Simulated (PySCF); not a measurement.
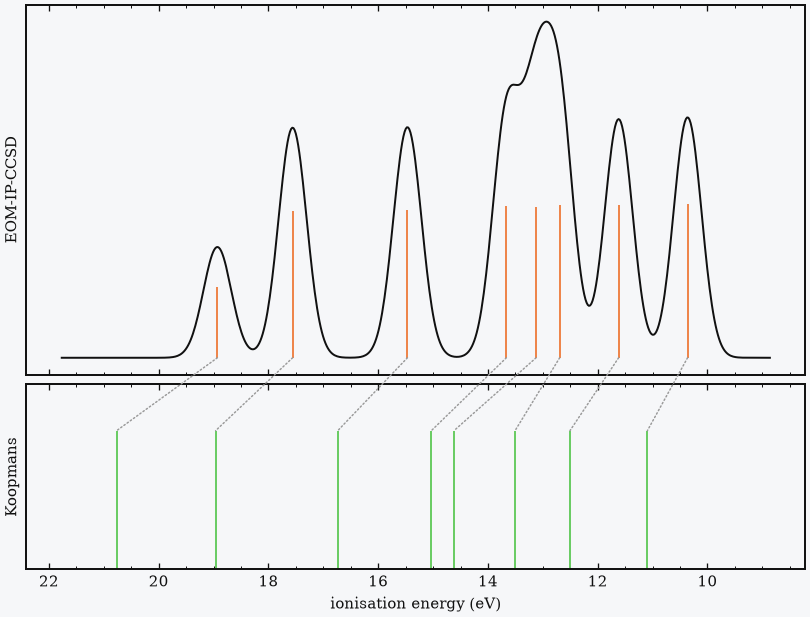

Valence photoelectron lines of BSiH₅O, SMILES B[SiH2]O: vertical EOM-IP-CCSD/aug-cc-pVDZ (frozen core, PySCF 2.14.0, at a PBE0-D3(BJ)/def2-SVP geometry (no frequency check); 8 lines, one for each of the 8 highest orbitals, so a line of a deeper orbital can be missing among them) above, Hartree-Fock orbital energies with the sign turned below, non-relativistic; dotted lines join each line to its leading orbital. Stick heights are one-hole weights (summed over degenerate lines), not cross-sections; Gaussian width 0.60 eV.

> Do correlation and relaxation change the order of the lines?

Not among these holes, which come in the order of the orbitals, HOMO, HOMO−1, HOMO−2, HOMO−3, HOMO−4, HOMO−5, HOMO−6, HOMO−7. Lines with a one-hole weight under 0.8 mix with shake-up states.

> List the lines.

```tsv
hole	EOM-IP-CCSD (eV)	Koopmans (eV)	one-hole weight
HOMO	10.36	11.09	0.96
HOMO-1	11.62	12.51	0.95
HOMO-2	12.69	13.51	0.95
HOMO-3	13.12	14.62	0.94
HOMO-4	13.66	15.03	0.94
HOMO-5	15.47	16.74	0.92
HOMO-6	17.56	18.96	0.91
HOMO-7	18.93	20.77	0.44
```

Known limits of this run: small basis, so the lines can lie some tenths of an eV too low.

Run time: the PySCF run behind this (8 atoms in its input) needed 7.1 min of wall time on one thread of Arm Neoverse V1, with a peak memory of 1.5 GiB. The host was shared, so the time is rough.
